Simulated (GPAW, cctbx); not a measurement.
# MgSc: deformation density and structure factors from DFT

Aim: compute the bonding part of the density of MgSc, find which reflections carry it, and see how it biases an ordinary refinement.

The structure was built from the caesium chloride structure type, with a starting volume within about 10 % of a database entry's, and then relaxed; it need not be the stable form. All numbers below are calculated.

## Step 1: Find the equilibrium geometry

The density hangs on the geometry, so cell and atoms are relaxed first, with the symmetry held. The cutoff is set higher than for the density because stress converges slowly with plane waves.

Settings: GPAW 26.7.0, PBE, 570 eV, 5×5×5 k-points, Fermi–Dirac width 0.1 eV, BFGS to 0.03 eV/Å.

```text
cell
1.0
     3.552671418    0.000000000    0.000000000
     0.000000000    3.552671418    0.000000000
     0.000000000    0.000000000    3.552671418
Mg Sc
1 1
Direct
0.000000000 0.000000000 0.000000000
0.500000000 0.500000000 0.500000000
```

```console
$ OMP_NUM_THREADS=1 mpirun -n 4 gpaw python run.py > gpaw.log
```

```text
BFGS:    0       -6.422363        0.263175
BFGS:    1       -6.425153        0.219751
BFGS:    2       -6.432101        0.007085
cell  3.5934 3.5934 3.5934  90.00 90.00 90.00
volume 46.399 A^3, largest force 0.000 eV/A, largest stress 0.05 GPa
```

After 2 steps the volume has changed by +3.5 % and the energy by -0.010 eV; the largest stress left is 0.05 GPa. It took 8.9 s on 4 cores of Arm Neoverse V1 (shared host), peak memory 0.63 GiB.

Relaxed structure: Pm-3m (no. 221), a = 3.5934 Å, b = 3.5934 Å, c = 3.5934 Å, α = 90.00°, β = 90.00°, γ = 90.00°.

| atom | mult. | x | y | z |
| --- | --- | --- | --- | --- |
| Sc1 | 1 | 1/2 | 1/2 | 1/2 |
| Mg1 | 1 | 0 | 0 | 0 |

## Step 2: The all-electron density

X-rays see the whole electron density, so the PAW density is rebuilt with its core regions. Subtracting spherical free atoms from the same code cancels the cores and leaves the deformation density Δρ, the part due to bonding.

Settings: PBE, 450 eV, 7×7×7 k-points, Fermi–Dirac width 0.1 eV; primitive cell of 2 atoms.

```console
$ OMP_NUM_THREADS=1 mpirun -n 4 gpaw python run.py > gpaw.log
```

```text
|iter:   1|       0s |   -6.435266 | +0.23 |       |
|iter:   2|       0s |   -6.416467 | -1.26 | -1.45 |
|iter:   3|       0s |   -6.348745 | -1.44 | -1.49 |
...
|iter:   9|       1s |   -6.351474c| -6.22 | -5.19c|
|iter:  10|       2s |   -6.351474c| -7.19 | -5.72c|
|iter:  11|       2s |   -6.351474c| -7.79c| -6.51c|
```

```text
grid (36, 36, 36)  electrons 33.000  moved by bonding 0.269 e
deformation density beyond 0.5 A of the nuclei: max 0.033, min -0.033 e/A^3
atom        x       y       z   Voronoi charge  moment
Sc1    0.5000  0.5000  0.5000      0.030       0.00
Mg2    0.0000  0.0000  0.0000     -0.030       0.00
mean inner potential of superposed free atoms 14.232 V
total magnetic moment 0.000 muB
```

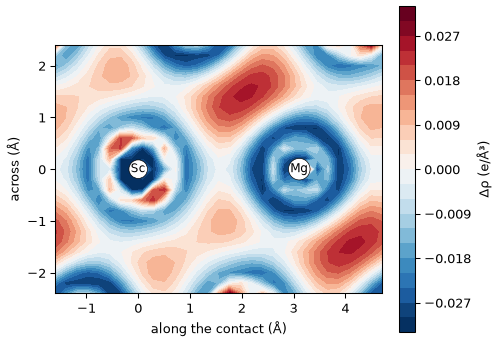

Deformation density in a plane through the shortest contact of the Sc atom at the origin; red gains electrons, blue loses them.

Mg gains most (-0.03 e) and Sc loses most (+0.03 e), which isn't the order of electronegativity: valence and coordination count too, and Voronoi cells cut space at the midplane whatever the atoms' sizes. Along the shortest contact from the Sc atom at the map's origin, Sc–Mg at 3.11 Å, Δρ is 0.00 e/Å³ at the midpoint: little piles up between the atoms, as is usual in a metallic crystal, which this run finds. Point values carry grid noise of about 0.01 e/Å³. The run needed 11 iterations, 6.1 s.

## Step 3: Structure factors

The Fourier components of Δρ, added to those of the free atoms, give the static X-ray structure factors; the Mott–Bethe relation turns them into the Fourier components V of the potential that fast electrons feel.

```text
static structure factors of the conventional cell: F in electrons, V (Mott-Bethe) in volts
   h  k  l      d  |F| table  |F| free   |F| DFT   change   |V| free  |V| DFT  change %
   0  1  0  3.5934     7.304     7.279     7.279    0.000     2.196    2.195     -0.0
   0  1  1  2.5409    24.010    23.970    23.823   -0.147     5.759    5.853      1.6
   1  1  1  2.0747     5.784     5.785     5.842    0.057     1.367    1.343     -1.8
   0  2  0  1.7967    20.696    20.662    20.711    0.049     3.935    3.919     -0.4
   0  2  1  1.6070     4.846     4.875     4.869   -0.006     1.052    1.054      0.1
   1  2  1  1.4670    18.383    18.364    18.396    0.032     3.111    3.105     -0.2
   0  2  2  1.2705    16.622    16.615    16.624    0.008     2.612    2.611     -0.1
   1  2  2  1.1978     3.925     3.973     3.948   -0.025     0.712    0.716      0.5
   0  3  0  1.1978     3.925     3.973     3.955   -0.018     0.712    0.715      0.4
   0  3  1  1.1363    15.244    15.245    15.247    0.002     2.265    2.264     -0.0
   1  3  1  1.0835     3.737     3.781     3.760   -0.021     0.605    0.608      0.4
   2  2  2  1.0373    14.146    14.150    14.135   -0.015     2.004    2.005      0.1
   0  3  2  0.9966     3.646     3.681     3.660   -0.021     0.522    0.524      0.4
   1  3  2  0.9604    13.256    13.260    13.243   -0.018     1.798    1.800      0.1
```

The largest X-ray change is -0.15 e on 011, 0.6 % of |F|. For electrons V goes as (Z − F)/g², so a change of F counts against Z − F, which is small at low angle and wherever the atoms' terms cancel: |V| of 111 moves by -1.8 % (1.37 to 1.34 V) against +1.0 % in |F|. The last three rows change by 0.02 e or less, against 0.15 e at the top: the effect is concentrated at low angle. The tabulated Hartree–Fock atoms differ from the free DFT atoms by up to 0.05 e, so the choice of reference atom matters too.

## Step 4: Which functional?

The same geometry is run with other functionals, to see whether the bonding signal is larger than the spread between approximations. Free atoms are LDA for LDA and PBE otherwise. Any other changed setting is in the row's label.

| run | ΔF 011 (e) | ΔF 111 (e) | ΔF 020 (e) | q(Mg) (e) | moved (e) | time |
| --- | --- | --- | --- | --- | --- | --- |
| PBE | -0.147 | +0.057 | +0.049 | -0.030 | 0.269 | 6.1 s |
| LDA | -0.135 | +0.057 | +0.043 | -0.022 | 0.249 | 5.9 s |
| revPBE | -0.151 | +0.060 | +0.059 | -0.033 | 0.290 | 6.1 s |
| PBE 300 eV | -0.148 | +0.055 | +0.049 | -0.032 | 0.266 | 4.8 s |
| PBE 650 eV | -0.146 | +0.057 | +0.049 | -0.030 | 0.268 | 8.3 s |
| PBE 3×3×3 | -0.135 | +0.078 | +0.017 | -0.039 | 0.265 | 4.8 s |
| PBE width 1.2 (unsound) | -0.050 | +0.078 | +0.050 | +0.086 | 0.209 | 5.9 s |

At the base's settings ΔF(011) spans -0.151 to -0.135 e, a spread of 11 % of the PBE value; over the three listed reflections the spread is at most 33 %, so the sign holds and the size hangs on the functional. The run marked unsound (smearing far too wide) misses ΔF(011) by 0.097 e. Times are from shared hosts.

## Step 5: Refining ordinary atoms against data with bonding

Routine crystallography fits spherical atoms. To see the bias, intensities are simulated from tabulated atoms plus the DFT change ΔF, so that bonding alone can misfit (2102 reflections of the full sphere, merged to the counts below, to 0.45 Å, 1.5 % proportional noise plus counting noise, assumed isotropic U as listed, Δρ smeared by the mean U) and refined with cctbx over different ranges.

| range | data | R1 | GooF | U Sc1 (true 0.009) | U Mg1 (true 0.0107) | largest shift (Å) | Δρ max, min (e/Å³) |
| --- | --- | --- | --- | --- | --- | --- | --- |
| all data | 78 | 0.0030 | 1.06 | 0.0090 | 0.0107 | 0.0000 | 0.09, -0.05 |
| low resolution, d > 0.84 | 19 | 0.0039 | 1.48 | 0.0091 | 0.0107 | 0.0000 | 0.07, -0.03 |
| high order, d < 0.75 | 55 | 0.0021 | 0.80 | 0.0089 | 0.0106 | 0.0000 | 0.03, -0.03 |
| occupancies free, d > 0.7 | 28 | 0.0034 | 1.33 | 0.0091 | 0.0108 | 0.0000 | 0.07, -0.04 |

With all data GooF is 1.06, diluted by the many high-angle data; the misfit shows at low resolution; the top residual peak, near noise level, lies 1.80 Å from Mg and 1.80 Å from Mg. No U is off by more than 3 s.u. at low resolution. Symmetry fixes every coordinate, so the shifts are zero by construction. With Sc1 held at 1 and the scale free, the other occupancies refine to Mg1 1.001(0.002), within three s.u. of full.

## Step 6: Answer

Bonding moves 0.27 e in the primitive cell of MgSc and changes the structure factors of the conventional cell in the table above by at most 0.15 e (011, 0.6 %), and among reflections above 2 % of the strongest by up to 1.0 % (111). The shortest bond, Sc–Mg, has Δρ = 0.00 e/Å³ at its midpoint, with no localised bond charge. At the base's settings ΔF(011) spans -0.151 to -0.135 e, a spread of 11 % of the PBE value; over the three listed reflections the spread is at most 33 %, so the sign holds and the size hangs on the functional. With all data GooF is 1.06, diluted by the many high-angle data. Limits: static density, frozen cores, no spin–orbit coupling.

[Outputs are excerpts: Python notices, other lines and further rows are left out; steps that failed or that the build refused (PBEsol, TPSS) are not shown.]

[Logs are printed without paths, hosts, clocks, repeated set-up lines and the standing remarks that a program may print on its own settings, such as how far it seeks lower states.]
